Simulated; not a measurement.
# The perfect armchair graphene nanoribbon (N = 13, H edges)

Wanted: the relaxed geometry and the bands of the armchair graphene nanoribbon (N = 13, H edges).

Program: an electronic-structure code. Level of theory: DFT PBE, plane waves, PAW; relaxation of a wire's period, in the first sound run; inputs show where later runs differ. Results are calculated unless marked as measured.

### Step 1. The structure

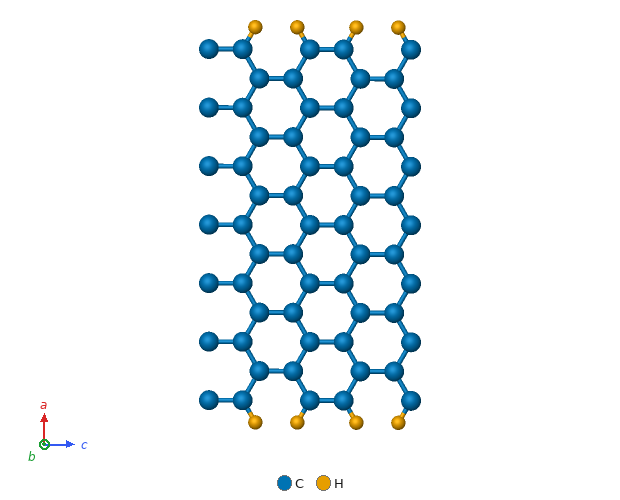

The cell as given, from the side, with the c axis across the page (carbon blue, hydrogen orange). 1×1×2 cells are drawn. Some periodic images of atoms are drawn too.

The cell holds 30 atoms: 26 C and 4 H. Its edges and angles: a = 23.610 Å, b = 7.000 Å, c = 4.260 Å, α = 90.0°, β = 90.0°, γ = 90.0°. Vacuum lies along a and b. The structure's axis is c.

### Step 2. Relaxing the period

Band widths follow the bond lengths, so the wire is relaxed first. The atoms and the third cell vector are free; the box across stays fixed as vacuum. A Fermi-Dirac smearing is set since the result may be a metal. The pressure printed is a third of the stress's trace over the whole box, vacuum included; only the stress along the axis is relaxed.

input.yaml reads:

```yaml
crystal:
  lattice:
    - [23.61, 0.0, 0.0]
    - [0.0, 7.0, 0.0]
    - [0.0, 0.0, 4.26]
  atoms:
    - { symbol: C, position: [0.187490351, 0.5, 0.0] }
    - { symbol: C, position: [0.291662826, 0.5, 0.0] }
    - { symbol: C, position: [0.395835302, 0.5, 0.0] }
    - { symbol: C, position: [0.500007777, 0.5, 0.0] }
    - { symbol: C, position: [0.604180253, 0.5, 0.0] }
    - { symbol: C, position: [0.708352728, 0.5, 0.0] }
    - { symbol: C, position: [0.812525204, 0.5, 0.0] }
    - { symbol: C, position: [0.187490351, 0.5, 0.333333333] }
    - { symbol: C, position: [0.291662826, 0.5, 0.333333333] }
    - { symbol: C, position: [0.395835302, 0.5, 0.333333333] }
    - { symbol: C, position: [0.500007777, 0.5, 0.333333333] }
    - { symbol: C, position: [0.604180253, 0.5, 0.333333333] }
    - { symbol: C, position: [0.708352728, 0.5, 0.333333333] }
    - { symbol: C, position: [0.812525204, 0.5, 0.333333333] }
    - { symbol: H, position: [0.14824227, 0.5, 0.458920188] }
    - { symbol: H, position: [0.851773284, 0.5, 0.458920188] }
    - { symbol: C, position: [0.239576589, 0.5, 0.5] }
    - { symbol: C, position: [0.343749064, 0.5, 0.5] }
    - { symbol: C, position: [0.44792154, 0.5, 0.5] }
    - { symbol: C, position: [0.552094015, 0.5, 0.5] }
    - { symbol: C, position: [0.656266491, 0.5, 0.5] }
    - { symbol: C, position: [0.760438966, 0.5, 0.5] }
    - { symbol: C, position: [0.239576589, 0.5, 0.833333333] }
    - { symbol: C, position: [0.343749064, 0.5, 0.833333333] }
    - { symbol: C, position: [0.44792154, 0.5, 0.833333333] }
    - { symbol: C, position: [0.552094015, 0.5, 0.833333333] }
    - { symbol: C, position: [0.656266491, 0.5, 0.833333333] }
    - { symbol: C, position: [0.760438966, 0.5, 0.833333333] }
    - { symbol: H, position: [0.14824227, 0.5, 0.874413146] }
    - { symbol: H, position: [0.851773284, 0.5, 0.874413146] }
kpoints:
  mp_grid: { grid: [1, 1, 19] }
scf:
  occupations: { method: fermi_dirac, width: 0.05 }
hamiltonian:
  xc: pbe
relax:
  cell: { fix: [a, b, alpha, beta, gamma] }
  max_steps: 60
```

Run with:

```console
dft run input.yaml --threads 4 --pin off --max-ram 16384MiB --backend cpu --events-out ev --progress --plain --runs-dir out
```

Numbers of over 12 decimals in the logs are rounded to 6 here.

Log:

```text
Engine: dft, aarch64-unknown-linux-gnu
Pseudopotentials: kind: paw
Pseudopotential: C, paw, valence charge 4, recommended cutoff 420 eV (normal), C.paw
Pseudopotential: H, paw, valence charge 1, recommended cutoff 420 eV (normal), H.paw
Functional definition: PBE
  parameter kappa = 0.804
  parameter beta = 0.066725
  exchange = pbe_x(kappa = kappa, mu = beta*pi^2/3)
  correlation = pbe_c(beta = beta)
Crystal: 30 atoms, lattice volume = 704.050 Å³
Basis set: ecut = 420 eV, 13767 PW (Γ), exchange–correlation on 320×96×60 points (8 copies of the dense FFT grid, shifted against one another)
Bands: 84, of which v1, the nominal top of the filled ones, is band 54 counted from 1 (53 counted from 0)
Symmetry: 8 space group operations
Space group: Pmmm (ITA 47), of the structure as read, at distance tolerance 8.9e-5 Å
k-points: 10 of 19
Non-local potential: C, projectors of the file, l = 0: 2, l = 1: 2, l = 2: 1
Non-local potential: H, projectors of the file, l = 0: 2, l = 1: 1
PAW form: soft (Blöchl's): semilocal exchange-correlation on the pseudo side does not see the compensation charge
PAW one-centre angular grid: C, 110 points (default); XC on 64 Gauss nodes
PAW one-centre angular grid: H, 110 points (default); XC on 64 Gauss nodes
Initial density: superposition of atomic densities (neutral atoms: chi_scale 0, normalization atom), corrected by the library's trained network
Initial wavefunctions: pseudopotential atomic-orbital guess
Functional: x = pbe(κ = 0.804, μ = 0.219515), c = pbe(β = 0.066725)
SCF iter   1: F=—  HF=-6587.505770 eV  |F-HF|=—  |Δ(HF+E_count)|=         —  Δρ=2.56e-3  dr2=1.47e-1  ethr=1.77e-3  ⟨swp⟩=9.8  Hψ=4848  notcnv=0  defer=158
preconditioner: auto → Resta (q_TF=auto, 1.996 Å⁻¹)  ε∞=2.0  [insulator: Δε(μ)=0.836 eV  Ē_g=14.446 eV  σ=0.050 eV  W_gap=1.00  n_scr=104 (ndim 8)  ℏωp=14.5 eV  f_vac=0.589  D(μ)=0.00/eV (n_scr^D=0)  ε∞_Penn≈2.0  vacuum switching on, ρ_ref=1.5e-2 e/Å³]
SCF iter   2: F=—  HF=-6587.487438 eV  |F-HF|=—  |Δ(HF+E_count)|=   1.83e-2  Δρ=2.03e-3  dr2=8.64e-2  ethr=1.36e-4  ⟨swp⟩=2.0  Hψ=1318  notcnv=0  defer=235
SCF iter   3: F=—  HF=-6587.476291 eV  |F-HF|=—  |Δ(HF+E_count)|=   1.11e-2  Δρ=1.04e-3  dr2=1.63e-2  ethr=8.00e-5  ⟨swp⟩=2.0  Hψ=917  notcnv=0  defer=235
SCF iter   4: F=—  HF=-6587.474645 eV  |F-HF|=—  |Δ(HF+E_count)|=   1.65e-3  Δρ=4.72e-4  dr2=2.47e-3  ethr=1.51e-5  ⟨swp⟩=2.1  Hψ=1117  notcnv=0  defer=235
SCF iter   5: F=—  HF=-6587.475483 eV  |F-HF|=—  |Δ(HF+E_count)|=   8.38e-4  Δρ=1.54e-4  dr2=1.27e-4  ethr=2.29e-6  ⟨swp⟩=2.2  Hψ=1033  notcnv=0  defer=235
SCF iter   6: F=—  HF=-6587.475736 eV  |F-HF|=—  |Δ(HF+E_count)|=   2.53e-4  Δρ=5.81e-5  dr2=1.98e-5  ethr=1.18e-7  ⟨swp⟩=2.0  Hψ=1114  notcnv=0  defer=235
SCF iter   7: F=—  HF=-6587.475938 eV  |F-HF|=—  |Δ(HF+E_count)|=   2.02e-4  Δρ=1.47e-5  dr2=1.85e-6  ethr=1.83e-8  ⟨swp⟩=2.4  Hψ=1271  notcnv=0  defer=233
SCF iter   8: F=-6587.475938 eV  HF=-6587.475937 eV  |F-HF|=4.62e-7  |Δ(HF+E_count)|=   2.97e-7  Δρ=4.50e-6  dr2=9.41e-8  ethr=9.26e-11  ⟨swp⟩=3.8  Hψ=2996  notcnv=0
SCF 1 converged in 8 iterations: F = -6587.475938 eV  dr2 = 9.41e-8
  greatest PAW one-centre occupation: 0.674 electrons in one spin orbital (limit 2), on the C atom at site 12 (counted from 0), in its partial waves of l = 0
relax step   1: F+E_penalty+E_count = -6587.47593775 eV  Δ(F+E_penalty+E_count) = +0.000e0 eV  max|allowed force component| = 2.398e0 eV/Å  Δτ_max = 0.0000 Å  P = +0.686 GPa  Ω = 704.050 Å³  fix = [a, b, alpha, beta, gamma]  reactions: a +0.813, b +0.114 GPa  (8 SCF iters, dr2 threshold 1.00e-7 eV, accepted)
Crystal: 30 atoms, lattice volume = 707.672 Å³
Basis set: ecut = 420 eV, 13875 PW (Γ), exchange–correlation on 320×96×60 points (8 copies of the dense FFT grid, shifted against one another)
Initial density: handed on by an earlier stage of this run
Initial wavefunctions: those handed on with the density
iter 1 solved again at ethr=7.47e-5 eV; its pass at ethr=3.10e-3 eV (dr2=8.07e-2 eV) is discarded
SCF iter   1: F=—  HF=-6587.695155 eV  |F-HF|=—  |Δ(HF+E_count)|=         —  Δρ=3.85e-3  dr2=8.30e-2  ethr=7.47e-5  ⟨swp⟩=7.2  Hψ=3655  notcnv=0  defer=2
preconditioner: auto → Resta (q_TF=auto, 1.994 Å⁻¹)  ε∞=2.1  [insulator: Δε(μ)=0.849 eV  Ē_g=14.101 eV  σ=0.050 eV  W_gap=1.00  n_scr=104 (ndim 8)  ℏωp=14.5 eV  f_vac=0.592  D(μ)=0.00/eV (n_scr^D=0)  ε∞_Penn≈2.1  vacuum switching on, ρ_ref=1.4e-2 e/Å³]
SCF iter   2: F=—  HF=-6587.677115 eV  |F-HF|=—  |Δ(HF+E_count)|=   1.80e-2  Δρ=1.63e-3  dr2=2.01e-2  ethr=7.47e-5  ⟨swp⟩=3.7  Hψ=1551  notcnv=0  defer=23
SCF iter   3: F=—  HF=-6587.676507 eV  |F-HF|=—  |Δ(HF+E_count)|=   6.08e-4  Δρ=8.82e-4  dr2=1.62e-2  ethr=1.86e-5  ⟨swp⟩=2.7  Hψ=1307  notcnv=0  defer=35
SCF iter   4: F=—  HF=-6587.674292 eV  |F-HF|=—  |Δ(HF+E_count)|=   2.22e-3  Δρ=3.38e-4  dr2=8.50e-4  ethr=1.50e-5  ⟨swp⟩=2.0  Hψ=931  notcnv=0  defer=37
SCF iter   5: F=—  HF=-6587.674483 eV  |F-HF|=—  |Δ(HF+E_count)|=   1.91e-4  Δρ=1.21e-4  dr2=6.49e-5  ethr=7.87e-7  ⟨swp⟩=2.0  Hψ=1085  notcnv=0  defer=42
SCF iter   6: F=—  HF=-6587.674496 eV  |F-HF|=—  |Δ(HF+E_count)|=   1.37e-5  Δρ=3.60e-5  dr2=8.99e-6  ethr=6.01e-8  ⟨swp⟩=2.0  Hψ=978  notcnv=0  defer=42
SCF iter   7: F=-6587.674498 eV  HF=-6587.674498 eV  |F-HF|=3.15e-8  |Δ(HF+E_count)|=   1.47e-6  Δρ=1.07e-5  dr2=8.14e-7  ethr=2.78e-9  ⟨swp⟩=4.9  Hψ=2594  notcnv=0
SCF 2 converged in 7 iterations: F = -6587.674498 eV  dr2 = 8.14e-7
  greatest PAW one-centre occupation: 0.676 electrons in one spin orbital (limit 2), on the C atom at site 7 (counted from 0), in its partial waves of l = 0
relax step   2: F+E_penalty+E_count = -6587.67449776 eV  Δ(F+E_penalty+E_count) = -1.986e-1 eV  max|allowed force component| = 7.375e-1 eV/Å  Δτ_max = 0.0443 Å  P = +0.216 GPa  Ω = 707.672 Å³  energy of the carried Pulay correction = -4.259e-3 eV  fix = [a, b, alpha, beta, gamma]  reactions: a +0.402, b +0.107 GPa  (7 SCF iters, dr2 threshold 3.00e-6 eV, accepted)
Crystal: 30 atoms, lattice volume = 708.359 Å³
Basis set: ecut = 420 eV, 13883 PW (Γ), exchange–correlation on 320×96×60 points (8 copies of the dense FFT grid, shifted against one another)
iter 1 solved again at ethr=1.29e-5 eV; its pass at ethr=3.10e-3 eV (dr2=1.40e-2 eV) is discarded
SCF iter   1: F=—  HF=-6587.695295 eV  |F-HF|=—  |Δ(HF+E_count)|=         —  Δρ=1.72e-3  dr2=1.42e-2  ethr=1.29e-5  ⟨swp⟩=2.9  Hψ=3256  notcnv=0
[...]
relax step   5: F+E_penalty+E_count = -6587.69197549 eV  Δ(F+E_penalty+E_count) = -3.294e-5 eV  max|allowed force component| = 5.761e-3 eV/Å  Δτ_max = 0.0005 Å  P = +0.035 GPa  Ω = 708.466 Å³  energy of the carried Pulay correction = -5.190e-3 eV  fix = [a, b, alpha, beta, gamma]  reactions: a +0.003, b +0.105 GPa  (5 SCF iters, dr2 threshold 6.77e-9 eV, accepted)
Initial wavefunctions: pseudopotential atomic-orbital guess (no wavefunctions were taken with the density)
iter 1 solved again at ethr=4.41e-7 eV; its pass at ethr=3.10e-3 eV (dr2=4.77e-4 eV) is discarded
SCF iter   1: F=—  HF=-6587.696315 eV  |F-HF|=—  |Δ(HF+E_count)|=         —  Δρ=3.53e-5  dr2=7.08e-7  ethr=4.41e-7  ⟨swp⟩=16.5  Hψ=10925  notcnv=0  defer=10
eigensolver tolerance schedule: the retry pair's looser diagonalisation over-reported the residual by 671.88 of it (diagonalisation noise at 0.11 of the residual, at the tolerance the schedule requests for it); recorded, not acted on — ethr = c·dr2/N_el stays at c = 1.0e-1
preconditioner: auto → Resta (q_TF=auto, 1.994 Å⁻¹)  ε∞=2.1  [insulator: Δε(μ)=0.869 eV  Ē_g=14.113 eV  σ=0.050 eV  W_gap=1.00  n_scr=104 (ndim 8)  ℏωp=14.5 eV  f_vac=0.591  D(μ)=0.00/eV (n_scr^D=0)  ε∞_Penn≈2.1  vacuum switching on, ρ_ref=1.4e-2 e/Å³]
SCF iter   2: F=—  HF=-6587.696921 eV  |F-HF|=—  |Δ(HF+E_count)|=   6.06e-4  Δρ=1.78e-5  dr2=1.79e-7  ethr=6.56e-10  ⟨swp⟩=3.0  Hψ=1755  notcnv=0  defer=8
SCF iter   3: F=—  HF=-6587.697109 eV  |F-HF|=—  |Δ(HF+E_count)|=   1.88e-4  Δρ=2.21e-6  dr2=5.75e-8  ethr=1.66e-10  ⟨swp⟩=2.4  Hψ=1275  notcnv=0  defer=8
SCF iter   4: F=—  HF=-6587.697112 eV  |F-HF|=—  |Δ(HF+E_count)|=   3.15e-6  Δρ=9.83e-7  dr2=2.41e-8  ethr=5.33e-11  ⟨swp⟩=2.0  Hψ=977  notcnv=0  defer=8
SCF iter   5: F=—  HF=-6587.697112 eV  |F-HF|=—  |Δ(HF+E_count)|=   4.14e-8  Δρ=4.87e-7  dr2=1.21e-9  ethr=2.23e-11  ⟨swp⟩=2.0  Hψ=850  notcnv=0  defer=8
SCF iter   6: F=-6587.697112 eV  HF=-6587.697112 eV  |F-HF|=9.46e-11  |Δ(HF+E_count)|=   6.02e-9  Δρ=1.22e-7  dr2=1.57e-10  ethr=1.00e-12  ⟨swp⟩=5.0  Hψ=2805  notcnv=0
SCF 6 converged in 6 iterations: F = -6587.697112 eV  dr2 = 1.57e-10
relax step   6: F+E_penalty+E_count = -6587.69711245 eV  Δ(F+E_penalty+E_count) = -5.137e-3 eV  max|allowed force component| = 5.531e-3 eV/Å  Δτ_max = 0.0000 Å  P = +0.045 GPa  Ω = 708.466 Å³  fix = [a, b, alpha, beta, gamma]  reactions: a -0.000, b +0.129 GPa  stress off target by 6.67e-3 GPa on what of the cell is left free  SCF on the basis re-selected at this cell (its energy is not comparable with the rows above)  (6 SCF iters)
basis re-selected at this cell: Δ(F+E_penalty+E_count) = -5.137e-3 eV, ΔP = +0.010 GPa vs the last step (what re-selecting the basis moved, of the pressure what is left beyond the Pulay correction that the steps carried, after the strain that the cell walked since its last selection, with what the two solves' SCF thresholds leave and, on support functions, any second-order correction that the steps lacked; it is no m [...]
SCF converged after 6 iterations
Free energy (F): -6587.697112 eV
Harris-Foulkes:  -6587.697112 eV  (|F-HF|=9.46e-11)
Internal energy: -6587.697090 eV  (E = F + TS)
E sigma→0 (E₀):  -6587.697101 eV
Entropy (-TS):   -0.000022 eV (-0.001 meV/atom)
Fermi energy:    -0.282170 eV
--- Per-component energies (eV) ---
  E_band       = -1000.953357
  E_kinetic    = 2413.584797
  E_local      = -23815.771245  (includes V_loc(G=0)·N_el)
  E_nonlocal   = 716.677565
  E_hartree    = 10726.200252
  E_xc         = -1281.863233
  E_vxc        = -1588.374006  (∫ρ·V_xc dr)
  E_paw        = -2585.033678  (= ΣΔE_a)
  E_vpaw       = -179.466200  (= ΣTr[D̂ρ^β])
  E_aug_tail   = -0.005409  (compensation charges beyond the density's cutoff)
  E_ewald      = 7238.513860
  E_smearing   = -0.000022  (= −TS)
  E_closure    = -0.000000  (closes the sum)
  Σ components = -6587.697112   (vs F -6587.697112, Δ=0.00e0)
--- Forces (eV/Å), atoms counted from 1 ---
  atom   1  C     -0.00130751    -0.00000000     0.00553120
  atom   2  C     -0.00056568     0.00000000    -0.00118500
  atom   3  C      0.00048701     0.00000000    -0.00189542
  atom   4  C     -0.00000000    -0.00000000     0.00029308
  atom   5  C     -0.00048701     0.00000000    -0.00189542
  atom   6  C      0.00056568     0.00000000    -0.00118500
  atom   7  C      0.00130751    -0.00000000     0.00553120
  atom   8  C     -0.00130751     0.00000000    -0.00553120
  atom   9  C     -0.00056568    -0.00000000     0.00118500
  atom  10  C      0.00048701    -0.00000000     0.00189542
  atom  11  C      0.00000000     0.00000000    -0.00029308
  atom  12  C     -0.00048701    -0.00000000     0.00189542
  atom  13  C      0.00056568    -0.00000000     0.00118500
  atom  14  C      0.00130751     0.00000000    -0.00553120
  atom  15  H      0.00082285     0.00000000     0.00138331
  atom  16  H     -0.00082285    -0.00000000     0.00138331
  atom  17  C      0.00072793     0.00000000    -0.00265957
  atom  18  C      0.00014749    -0.00000000     0.00030697
  atom  19  C     -0.00069892    -0.00000000    -0.00123412
  atom  20  C      0.00069892     0.00000000    -0.00123412
  atom  21  C     -0.00014749    -0.00000000     0.00030697
  atom  22  C     -0.00072793     0.00000000    -0.00265957
  atom  23  C      0.00072793    -0.00000000     0.00265957
  atom  24  C      0.00014749     0.00000000    -0.00030697
  atom  25  C     -0.00069892    -0.00000000     0.00123412
  atom  26  C      0.00069892     0.00000000     0.00123412
  atom  27  C     -0.00014749     0.00000000    -0.00030697
  atom  28  C     -0.00072793    -0.00000000     0.00265957
  atom  29  H      0.00082285     0.00000000    -0.00138331
  atom  30  H     -0.00082285    -0.00000000    -0.00138331
  max |Σ_I F_I| component: 1.52e-18 eV/Å
--- Stress (GPa, compression-positive) ---
       -0.000092       0.000000      -0.000000
        0.000000       0.128725      -0.000000
       -0.000000      -0.000000       0.006669
  P = ⅓ Tr σ = 0.0451 GPa (0.451 kbar)
--- Relaxed structure (5 steps of the walk, 5 accepted, 1 SCFs on fresh bases) ---
  F+E_penalty+E_count = -6587.69711245 eV   max|allowed force component| = 5.531e-3 eV/Å   (the final SCF, on the basis selected at the relaxed cell)
  cell:  # Å, volume = 708.4663 Å³
    - [23.61, 0, 0]
    - [0, 7.0, 0]
    - [0, 0, 4.286721]
  atoms:
    - { symbol: C, position: [0.187850, 0.5, 0.0069082] }
    - { symbol: C, position: [0.291012, 0.5, -0.00016321] }
    - { symbol: C, position: [0.395630, 0.5, -0.000203181] }
    - { symbol: C, position: [0.500000, 0.5, 0.000536816] }
    - { symbol: C, position: [0.604370, 0.5, -0.000203181] }
    - { symbol: C, position: [0.708988, 0.5, -0.00016321] }
    - { symbol: C, position: [0.812150, 0.5, 0.0069082] }
    - { symbol: C, position: [0.187850, 0.5, 0.326425] }
    - { symbol: C, position: [0.291012, 0.5, 0.333497] }
    - { symbol: C, position: [0.395630, 0.5, 0.333537] }
    - { symbol: C, position: [0.500000, 0.5, 0.332797] }
    - { symbol: C, position: [0.604370, 0.5, 0.333537] }
    - { symbol: C, position: [0.708988, 0.5, 0.333497] }
    - { symbol: C, position: [0.812150, 0.5, 0.326425] }
    - { symbol: H, position: [0.147292, 0.5, 0.446587] }
    - { symbol: H, position: [0.852708, 0.5, 0.446587] }
    - { symbol: C, position: [0.238906, 0.5, 0.498955] }
    - { symbol: C, position: [0.343444, 0.5, 0.500785] }
    - { symbol: C, position: [0.447736, 0.5, 0.499971] }
    - { symbol: C, position: [0.552264, 0.5, 0.499971] }
    - { symbol: C, position: [0.656556, 0.5, 0.500785] }
    - { symbol: C, position: [0.761094, 0.5, 0.498955] }
    - { symbol: C, position: [0.238906, 0.5, 0.834378] }
    - { symbol: C, position: [0.343444, 0.5, 0.832548] }
    - { symbol: C, position: [0.447736, 0.5, 0.833362] }
    - { symbol: C, position: [0.552264, 0.5, 0.833362] }
    - { symbol: C, position: [0.656556, 0.5, 0.832548] }
    - { symbol: C, position: [0.761094, 0.5, 0.834378] }
    - { symbol: H, position: [0.147292, 0.5, 0.886747] }
    - { symbol: H, position: [0.852708, 0.5, 0.886747] }
```

The job ended after 49 s (4 threads of Arm Neoverse V2, shared host; peak memory 1.8 GiB; 3.2 min of CPU time).

Step by step:

| step | energy less that of the first step (eV) | largest force component (eV/Å) | pressure (GPa) | volume (Å³) |
| --- | --- | --- | --- | --- |
| 1 | 0.0000 | 2.3977 | 0.69 | 704.05 |
| 2 | -0.1986 | 0.7375 | 0.22 | 707.67 |
| 3 | -0.2159 | 0.0602 | 0.07 | 708.36 |
| 4 | -0.2160 | 0.0104 | 0.03 | 708.48 |
| 5 | -0.2160 | 0.0058 | 0.04 | 708.47 |
| 6* | -0.2212 | 0.0055 | 0.05 | 708.47 |

Relaxation steps marked * repeat the geometry before them on a plane-wave basis chosen anew for their cell, so energy and pressure can jump there.

The run keeps the 8 symmetry operations that it works with, so distortions that break them were not tested.

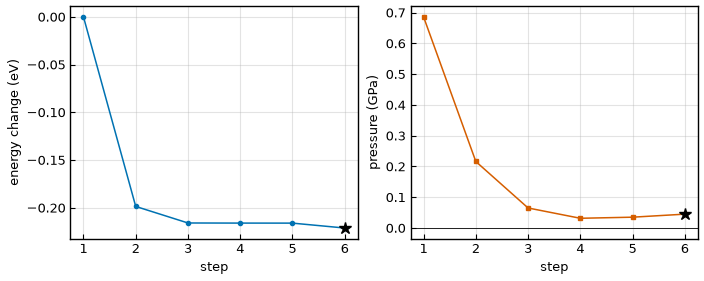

Energy and pressure along the relaxation. Stars mark steps on a basis chosen anew.

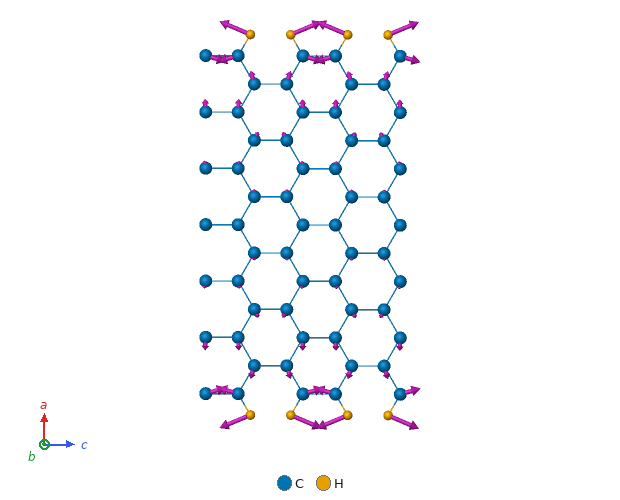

Displacements in the relaxation, exaggerated, measured against the changing cell; the longest in the cell stands for 0.06 Å. 1×1×2 cells are drawn. Some periodic images of atoms are drawn too.

| cell as run | before | after | change |
| --- | --- | --- | --- |
| c (Å) | 4.260 | 4.287 | +0.6 % |

The atoms that moved most (Å, along periodic axes as changes of fractional coordinates times the final cell, across vacuum about the mean position):

| atom | dx | dy | dz | length |
| --- | --- | --- | --- | --- |
| H16 | 0.022 | 0.000 | -0.053 | 0.057 |
| H30 | 0.022 | 0.000 | 0.053 | 0.057 |
| H15 | -0.022 | 0.000 | -0.053 | 0.057 |
| H29 | -0.022 | 0.000 | 0.053 | 0.057 |
| C7 | -0.009 | 0.000 | 0.030 | 0.031 |
| C14 | -0.009 | 0.000 | -0.030 | 0.031 |
| C1 | 0.009 | 0.000 | 0.030 | 0.031 |
| C8 | 0.009 | 0.000 | -0.030 | 0.031 |

This step gave:

- cell length along the wire: 4.287 Å

The cell's length comes to 4.287 Å with spin left out.

(Part 1 of 4 ends here.)

[Logs are printed without paths, hosts, clocks, repeated set-up lines and the standing remarks that a program may print on its own settings, such as how far it seeks lower states.]

[Hosts, paths, dates, database ids (printed as entryN), source tags and the programs' standing remarks are cut or masked in the printed files.]
